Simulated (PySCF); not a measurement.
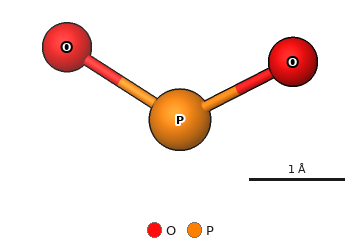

The structure (ball-and-stick view, seen at a tilt).

# PO2: single-point calculation

System: PO2 (phosphorus dioxide), multiplicity 2.
Method: M06-L/def2-TZVPP, UKS (PySCF 2.14.0).

The geometry comes from this level: GFN2-xTB.

## Input (calc.py)
```python
# phosphorus dioxide
from pyscf import gto, dft

mol = gto.Mole()
mol.atom = '''
O      0.626841     2.317390     0.600309
P     -0.763336     0.145566    -0.400868
O      0.136495    -2.462956    -0.199442
'''
mol.basis = 'def2-tzvpp'
mol.spin = 1
mol.verbose = 3
mol.unit = 'bohr'
mol.max_memory = 1860
mol.build()

mf = dft.UKS(mol)
mf.xc = 'm06-l'
mf.grids.level = 5
mf.conv_tol = 1e-10
mf.kernel()
if not mf.converged:
    mf = mf.newton().run(mf.mo_coeff, mf.mo_occ)

e_final = mf.e_tot
print(f'total energy: {e_final:.8f} hartree')
```

Hardware: 1 thread of Arm Neoverse V2, 24 GiB of memory available, shared host.

Launch command:
```bash
OMP_NUM_THREADS=1 python calc.py
```

## Log
```
WARN: HOMO -0.294640884527695 >= LUMO -0.294640884527688

converged SCF energy = -491.845899038549  <S^2> = 0.75497249  2S+1 = 2.0049663
total energy: -491.84589904 hartree
```

## Key numbers

- outcome: converged
- total energy: −491.845899 hartree
- basis functions: 104
- ⟨S²⟩: 0.755
- dipole moment: 1.81 D
- wall time: 49 s
- peak memory: 0.58 GiB
